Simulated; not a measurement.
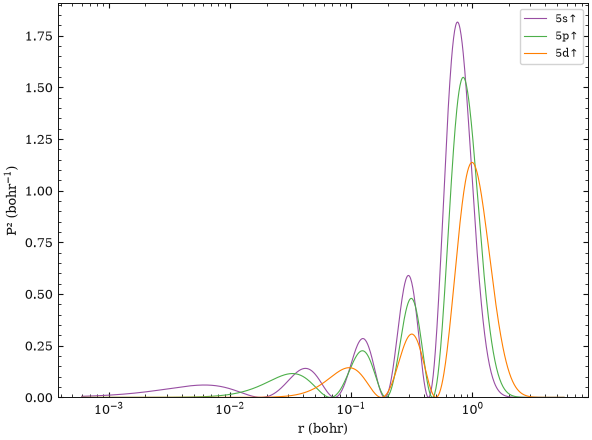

The polonium ion Po⁵⁺; electrons: [Xe] 4f14 5d10 6s1 (high spin). The calculation used the in-house radial solver at this level: scalar-relativistic Kohn-Sham, PBE, spin-polarised, spherical densities, finite nucleus.

The plot shows the radial probability densities P² of 5d up, 5p up and 5s up.

Question: Read the plot.

Answer: 5s up: outer maximum at 0.753 bohr, ⟨r⟩ = 0.809 bohr, 4 nodes, eigenvalue −226.6 eV; 5p up: outer maximum at 0.839 bohr, ⟨r⟩ = 0.918 bohr, 3 nodes, eigenvalue −160.9 eV; 5d up: outer maximum at 0.994 bohr, ⟨r⟩ = 1.15 bohr, 2 nodes, eigenvalue −87.3 eV.

The run behind this took 0.26 s of wall time on one thread (processor not recorded).
